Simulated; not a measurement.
# CH$_{5}$AlF$_{2}$O: geometry relaxation (part 2 of 2)

CH$_{5}$AlF$_{2}$O; RKS PBE0-D4/def2-TZVP. The geometry is a transition state displaced along its imaginary mode. The reaction was set up to form Al1–O6 and H2–H5 and to break Al1–H2 and H5–O6 (atoms counted from 1 in the order of the input); sticks are drawn by distance alone.

Geometry of the input (Å):
```
Al -1.5353  0.1346  -0.1913
H  -1.4998  -1.2884  0.6600
F  -1.3788  -0.0413  -1.8405
F  -2.5094  1.3020  0.4128
H  -0.1921  -0.7442  0.7794
O  0.1565  0.0637  0.5856
C  1.4886  0.1236  0.0043
H  1.7234  1.1540  -0.2778
H  2.2022  -0.2041  0.7539
H  1.5447  -0.4999  -0.8865
```

**Trajectory as extended XYZ, continued**
```
10
Properties=species:S:1:pos:R:3:forces:R:3 step=7 energy=-15193.17203
Al   -1.5795   -0.0296   -0.1536    0.0562   0.0228  -0.0043
H    -2.3788   -1.2616    0.4478    0.1364   0.0995   0.0297
F    -1.0870   -0.1400   -1.7410   -0.0101   0.0204  -0.0241
F    -1.9694    1.5073    0.3419    0.0304  -0.0818  -0.0306
H     0.3436   -1.0418    1.1152    0.0245  -0.0311  -0.0351
O     0.2053   -0.2182    0.6383   -0.0895  -0.0399   0.0334
C     1.4076    0.2040   -0.0412   -0.2168   0.1515   0.0093
H     1.2447    1.2454   -0.3219    0.0467  -0.1232   0.0226
H     2.2460    0.1318    0.6491    0.0225   0.0084   0.0032
H     1.5673   -0.3971   -0.9345   -0.0002  -0.0266  -0.0041
10
Properties=species:S:1:pos:R:3:forces:R:3 step=8 energy=-15193.17804
Al   -1.5686   -0.0239   -0.1765    0.1079   0.1201   0.1831
H    -2.2922   -1.2626    0.5013   -0.0035   0.0877  -0.1015
F    -1.0621   -0.1175   -1.7622   -0.0742  -0.0392   0.0465
F    -1.9543    1.5197    0.3147    0.0044  -0.1821  -0.0882
H     0.3226   -1.0683    1.1014   -0.0320   0.1086  -0.1108
O     0.1874   -0.2233    0.6553    0.0722  -0.0834   0.0080
C     1.3816    0.2023   -0.0350   -0.0309   0.0882   0.0636
H     1.2217    1.2456   -0.3091    0.0162  -0.1169   0.0286
H     2.2327    0.1237    0.6432   -0.0550   0.0168  -0.0338
H     1.5313   -0.3955   -0.9332   -0.0050   0.0001   0.0046
10
Properties=species:S:1:pos:R:3:forces:R:3 step=9 energy=-15193.18098
Al   -1.5260   -0.0160   -0.1395   -0.3032  -0.0054  -0.0966
H    -2.3320   -1.2077    0.5211    0.0447   0.0333  -0.0153
F    -1.0463   -0.1871   -1.7284   -0.0115  -0.0075   0.0240
F    -1.8856    1.5454    0.2881    0.0476   0.0040  -0.0036
H     0.3328   -1.1602    0.9576   -0.0168  -0.2001   0.1334
O     0.1944   -0.2536    0.6761    0.0083   0.0842  -0.0012
C     1.3594    0.2216   -0.0194    0.2119   0.0672  -0.0572
H     1.1619    1.2497   -0.3133   -0.0588  -0.0175   0.0349
H     2.2045    0.1911    0.6663    0.0579   0.0079  -0.0298
H     1.5369   -0.3831   -0.9086    0.0200   0.0339   0.0115
10
Properties=species:S:1:pos:R:3:forces:R:3 step=10 energy=-15193.19292
Al   -1.5480   -0.0272   -0.1511    0.0124  -0.0039  -0.0163
H    -2.3713   -1.1730    0.5488   -0.0177  -0.0289   0.0173
F    -1.0798   -0.2463   -1.7350   -0.0235  -0.0133  -0.0314
F    -1.8351    1.5565    0.2464    0.0270   0.0233   0.0049
H     0.3566   -1.1907    0.9605   -0.0144   0.0230  -0.0159
O     0.1998   -0.2905    0.6562    0.0017   0.0141   0.0147
C     1.3643    0.2348   -0.0121    0.0455  -0.0194  -0.0027
H     1.1470    1.2736   -0.2482   -0.0438  -0.0102   0.0191
H     2.2147    0.1823    0.6659    0.0154   0.0008   0.0085
H     1.5516   -0.3194   -0.9314   -0.0026   0.0145   0.0018
10
Properties=species:S:1:pos:R:3:forces:R:3 step=11 energy=-15193.18852 accepted=F
Al   -1.5406   -0.0394   -0.1709   -0.0742   0.0048   0.0795
H    -2.3717   -1.1516    0.5809    0.0136  -0.0034  -0.0205
F    -1.1332   -0.3010   -1.7635    0.0461  -0.0319   0.0027
F    -1.7788    1.5588    0.2012    0.0157   0.0475  -0.0112
H     0.3536   -1.1974    0.9446   -0.0173  -0.0532   0.0208
O     0.2024   -0.2932    0.6522    0.0341  -0.2335   0.0580
C     1.3720    0.2405    0.0039   -0.1636   0.1650  -0.0159
H     1.1214    1.2817   -0.1650    0.1769   0.1676  -0.1138
H     2.2369    0.1653    0.6629   -0.0742  -0.0451   0.0224
H     1.5380   -0.2635   -0.9464    0.0429  -0.0177  -0.0221
10
Properties=species:S:1:pos:R:3:forces:R:3 step=12 energy=-15193.19579
Al   -1.5471   -0.0316   -0.1550    0.0070  -0.0038  -0.0002
H    -2.3802   -1.1621    0.5637   -0.0030   0.0039   0.0025
F    -1.1017   -0.2758   -1.7422   -0.0142  -0.0110  -0.0028
F    -1.7962    1.5629    0.2294    0.0160   0.0022  -0.0051
H     0.3586   -1.2050    0.9418    0.0005   0.0004  -0.0095
O     0.2005   -0.3005    0.6523    0.0011  -0.0065   0.0005
C     1.3639    0.2413   -0.0054   -0.0047   0.0067   0.0012
H     1.1323    1.2810   -0.2232   -0.0045   0.0015   0.0066
H     2.2147    0.1859    0.6723    0.0002  -0.0011   0.0052
H     1.5553   -0.2959   -0.9337    0.0015   0.0077   0.0016
10
Properties=species:S:1:pos:R:3:forces:R:3 step=13 energy=-15193.20020
Al   -1.5449   -0.0402   -0.1569    0.0216   0.0380  -0.0182
H    -2.4097   -1.1199    0.6039    0.0051   0.0314  -0.0091
F    -1.1374   -0.3530   -1.7446   -0.0206   0.0062   0.0614
F    -1.7125    1.5792    0.1821    0.0157  -0.0826  -0.0239
H     0.3720   -1.2554    0.8799   -0.0031   0.1523  -0.0523
O     0.2035   -0.3344    0.6427    0.0436  -0.1345   0.0047
C     1.3578    0.2597    0.0102   -0.0559   0.0091  -0.0194
H     1.0979    1.3021   -0.1649    0.0154  -0.0359   0.0073
H     2.2089    0.1980    0.6871   -0.0090  -0.0085   0.0077
H     1.5643   -0.2360   -0.9395   -0.0129   0.0244   0.0418
10
Properties=species:S:1:pos:R:3:forces:R:3 step=14 energy=-15193.20064
Al   -1.5430   -0.0601   -0.1622    0.0347   0.1745  -0.0698
H    -2.4665   -1.0448    0.6665    0.0684   0.0856  -0.0552
F    -1.1954   -0.4805   -1.7451   -0.0388   0.0533   0.2168
F    -1.5930    1.5923    0.0986    0.0114  -0.3166  -0.0561
H     0.4003   -1.3166    0.7935    0.0469   0.1126  -0.0542
O     0.2113   -0.3861    0.6218    0.0666   0.0040  -0.0904
C     1.3522    0.2885    0.0338   -0.1646   0.0575  -0.0823
H     1.0574    1.3388   -0.0528    0.0705  -0.2301   0.0036
H     2.2071    0.1948    0.7032   -0.0342  -0.0156  -0.0127
H     1.5696   -0.1262   -0.9573   -0.0609   0.0749   0.2004
10
Properties=species:S:1:pos:R:3:forces:R:3 step=15 energy=-15193.20618
Al   -1.5417   -0.0599   -0.1626    0.0345   0.1192  -0.0517
H    -2.4574   -1.0373    0.6711    0.0099   0.0224  -0.0187
F    -1.1897   -0.4825   -1.7401   -0.0293   0.0222   0.1127
F    -1.5986    1.5875    0.0920    0.0128  -0.1697  -0.0317
H     0.4034   -1.3129    0.7866    0.0192   0.0509  -0.0317
O     0.2094   -0.3841    0.6179    0.0446  -0.0067  -0.0236
C     1.3492    0.2886    0.0347   -0.1051   0.0006   0.0026
H     1.0610    1.3356   -0.0470    0.0316  -0.0531   0.0003
H     2.2040    0.1854    0.7021   -0.0120  -0.0025  -0.0080
H     1.5604   -0.1202   -0.9548   -0.0062   0.0167   0.0497
10
Properties=species:S:1:pos:R:3:forces:R:3 step=16 energy=-15193.20867
Al   -1.5368   -0.0659   -0.1615   -0.0310   0.0417  -0.0397
H    -2.4746   -1.0087    0.6840    0.0126  -0.0001   0.0049
F    -1.2060   -0.5191   -1.7318    0.0029  -0.0031   0.0363
F    -1.5670    1.5816    0.0652    0.0130  -0.0308  -0.0031
H     0.4175   -1.3253    0.7543    0.0011   0.0209  -0.0157
O     0.2128   -0.3949    0.6117    0.0034  -0.0486   0.0202
C     1.3443    0.2967    0.0427   -0.0214   0.0098   0.0119
H     1.0531    1.3424   -0.0132    0.0094   0.0097  -0.0055
H     2.2020    0.1806    0.7037    0.0006   0.0006  -0.0013
H     1.5546   -0.0873   -0.9551    0.0094  -0.0001  -0.0080
10
Properties=species:S:1:pos:R:3:forces:R:3 step=17 energy=-15193.20960
Al   -1.5372   -0.0691   -0.1677    0.0068  -0.0401   0.0190
H    -2.4739   -0.9681    0.7259   -0.0235   0.0189  -0.0254
F    -1.2276   -0.5802   -1.7232   -0.0225  -0.0043  -0.0028
F    -1.5065    1.5824    0.0162   -0.0262   0.0245  -0.0025
H     0.4278   -1.3523    0.6930   -0.0278   0.0642  -0.0167
O     0.2101   -0.4180    0.5970    0.0502  -0.0707   0.0305
C     1.3326    0.3094    0.0575    0.0493   0.0043   0.0008
H     1.0335    1.3542    0.0422   -0.0121  -0.0031  -0.0002
H     2.1914    0.1743    0.7137    0.0041   0.0032  -0.0034
H     1.5498   -0.0325   -0.9546    0.0017   0.0029   0.0007
10
Properties=species:S:1:pos:R:3:forces:R:3 step=18 energy=-15193.21065
Al   -1.5363   -0.0737   -0.1643   -0.0291  -0.0134  -0.0078
H    -2.4943   -0.9476    0.7316    0.0071   0.0132  -0.0095
F    -1.2445   -0.6048   -1.7168   -0.0031  -0.0041   0.0065
F    -1.4947    1.5804    0.0007   -0.0061   0.0039   0.0041
H     0.4378   -1.3625    0.6690   -0.0234   0.0638  -0.0149
O     0.2160   -0.4274    0.5919    0.0391  -0.0579   0.0162
C     1.3355    0.3145    0.0630    0.0349   0.0078  -0.0108
H     1.0294    1.3577    0.0605   -0.0100  -0.0158   0.0013
H     2.1948    0.1761    0.7181   -0.0036  -0.0006  -0.0014
H     1.5564   -0.0126   -0.9538   -0.0059   0.0031   0.0163
10
Properties=species:S:1:pos:R:3:forces:R:3 step=19 energy=-15193.21097
Al   -1.5375   -0.0762   -0.1639   -0.0238  -0.0005  -0.0161
H    -2.5016   -0.9317    0.7419    0.0094   0.0057  -0.0027
F    -1.2579   -0.6246   -1.7127    0.0004  -0.0024   0.0112
F    -1.4849    1.5795   -0.0132    0.0002  -0.0047   0.0048
H     0.4429   -1.3696    0.6460   -0.0156   0.0317  -0.0091
O     0.2190   -0.4343    0.5856    0.0270  -0.0246   0.0063
C     1.3373    0.3182    0.0680    0.0120   0.0040  -0.0060
H     1.0253    1.3595    0.0756   -0.0034  -0.0106   0.0001
H     2.1951    0.1763    0.7242   -0.0032  -0.0004  -0.0010
H     1.5624    0.0030   -0.9515   -0.0030   0.0017   0.0125
10
Properties=species:S:1:pos:R:3:forces:R:3 step=20 energy=-15193.21116
Al   -1.5399   -0.0780   -0.1643   -0.0052   0.0064  -0.0119
H    -2.5052   -0.9166    0.7548    0.0053   0.0005  -0.0002
F    -1.2725   -0.6445   -1.7086   -0.0004  -0.0009   0.0101
F    -1.4750    1.5787   -0.0273    0.0010  -0.0086   0.0029
H     0.4462   -1.3764    0.6199   -0.0070   0.0072  -0.0042
O     0.2212   -0.4408    0.5778    0.0162   0.0024  -0.0028
C     1.3391    0.3219    0.0733   -0.0112  -0.0040   0.0008
H     1.0214    1.3612    0.0896    0.0019  -0.0046  -0.0010
H     2.1940    0.1768    0.7325   -0.0006   0.0002   0.0000
H     1.5706    0.0177   -0.9478    0.0001   0.0013   0.0064
10
Properties=species:S:1:pos:R:3:forces:R:3 step=21 energy=-15193.21122
Al   -1.5413   -0.0785   -0.1646    0.0023   0.0033  -0.0018
H    -2.5052   -0.9087    0.7630    0.0012  -0.0007   0.0002
F    -1.2819   -0.6556   -1.7061   -0.0002  -0.0013   0.0023
F    -1.4695    1.5783   -0.0349    0.0003  -0.0031   0.0013
H     0.4470   -1.3801    0.6033   -0.0026   0.0010  -0.0011
O     0.2222   -0.4442    0.5725    0.0070   0.0059  -0.0051
C     1.3400    0.3239    0.0766   -0.0114  -0.0063   0.0033
H     1.0193    1.3620    0.0960    0.0019  -0.0005  -0.0008
H     2.1923    0.1779    0.7390    0.0005   0.0007   0.0000
H     1.5772    0.0250   -0.9447    0.0010   0.0009   0.0017
10
Properties=species:S:1:pos:R:3:forces:R:3 step=22 energy=-15193.21124
Al   -1.5420   -0.0786   -0.1646    0.0021   0.0007   0.0001
H    -2.5046   -0.9060    0.7667    0.0000  -0.0002   0.0000
F    -1.2864   -0.6598   -1.7050   -0.0004  -0.0002   0.0004
F    -1.4675    1.5783   -0.0374   -0.0002  -0.0007   0.0002
H     0.4467   -1.3815    0.5958   -0.0003   0.0002   0.0003
O     0.2224   -0.4454    0.5696    0.0022   0.0022  -0.0029
C     1.3404    0.3246    0.0780   -0.0042  -0.0028   0.0019
H     1.0186    1.3623    0.0973    0.0003   0.0004  -0.0002
H     2.1910    0.1790    0.7426    0.0003   0.0002   0.0001
H     1.5813    0.0272   -0.9429    0.0003   0.0001   0.0000
```

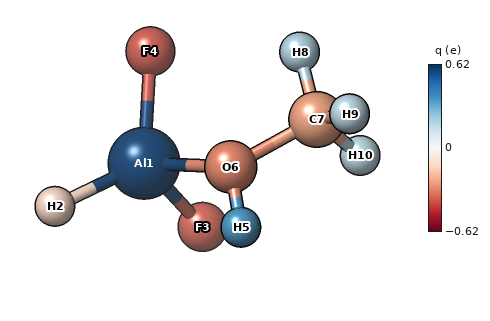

Mulliken charges, as the colour of each atom (ball-and-stick view, seen at a tilt; atoms are numbered from 1 in the order of the input). By element: Al +0.59, H −0.12 to +0.35, F −0.39, O −0.30 and C −0.24 e.

**Key numbers**

| quantity | value |
| --- | --- |
| outcome | converged |
| total energy | −15193.2113 eV |
| mean-field energy | −15193.0766 eV |
| dispersion energy | −0.1347 eV |
| SCF solution under orbital rotations | stable |
| largest force (length of the vector) at the end | 0.005 eV/Å |
| dipole moment | 5.46 D |
| wall time | 96 s (CPU time 6 min) |
| peak memory | 0.47 GiB |

Hardware used: 4 threads of Arm Neoverse N1. The host was shared, and the program was a development build.
